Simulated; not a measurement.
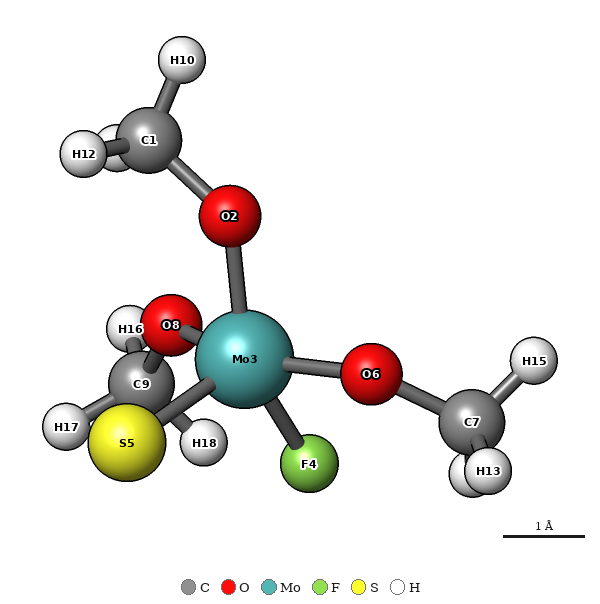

*The input geometry (ball-and-stick view, seen at a tilt; atoms are numbered from 1 in the order of the input). Sticks mark near contacts.*

Run report: C3H9FMoO3S, single-point calculation

System: C3H9FMoO3S.
Method: RKS B97/def2-TZVPPP.

The geometry comes from this level: PBE0-D4/def2-TZVP.

Input file:
```yaml
crystal:
  periodic: [false, false, false]
  atoms:
    - {symbol: C, position_ang: [2.421429, -0.795342, -1.143299]}
    - {symbol: O, position_ang: [1.567756, 0.213912, -0.686535]}
    - {symbol: Mo, position_ang: [-0.254415, 0.296334, -0.392745]}
    - {symbol: F, position_ang: [-1.686325, 0.313889, 0.869931]}
    - {symbol: S, position_ang: [-1.163735, 0.097260, -2.275094]}
    - {symbol: O, position_ang: [-0.217354, 2.101675, -0.016490]}
    - {symbol: C, position_ang: [-0.776266, 3.015686, 0.874424]}
    - {symbol: O, position_ang: [-0.135444, -1.482676, 0.174121]}
    - {symbol: C, position_ang: [-1.057102, -2.401384, 0.680620]}
    - {symbol: H, position_ang: [3.449367, -0.541547, -0.875357]}
    - {symbol: H, position_ang: [2.142490, -1.747620, -0.678679]}
    - {symbol: H, position_ang: [2.335226, -0.890676, -2.230882]}
    - {symbol: H, position_ang: [-1.218416, 3.841413, 0.309635]}
    - {symbol: H, position_ang: [-1.550326, 2.522022, 1.470580]}
    - {symbol: H, position_ang: [0.000166, 3.409274, 1.537070]}
    - {symbol: H, position_ang: [-0.522663, -3.161217, 1.256763]}
    - {symbol: H, position_ang: [-1.589736, -2.881513, -0.148344]}
    - {symbol: H, position_ang: [-1.782351, -1.898193, 1.325983]}
basis:
  gaussian: {orbitals: def2-TZVPPP, fitting: {mean_field: cc-pVTZ-jkfit}}
hamiltonian: {xc: {name: B97}}
scf: {lower_state_search: light}
output: {forces: true}
```

Hardware: 4 CPU threads, shared host.

Run as:
```bash
dft run in.yaml --threads 4 --pin off --events-out ev --progress --plain --max-ram 41984MiB --backend cpu
```

Log:
```
Error: [file] can't be read: No such file or directory (os error 2)
```

Outcome:

```tsv
quantity	value
outcome	refused by the program
```

What went wrong:

The input was spoiled on purpose: basis. The program refused the input: “[file] can't be read: No such file or directory (os error 2)”

Time and hardware: the run behind this (18 atoms in its input) lasted 0.05 s of wall time on 4 threads of AMD EPYC 7R13. The machine was shared, so the time is rough. The program was a development build.
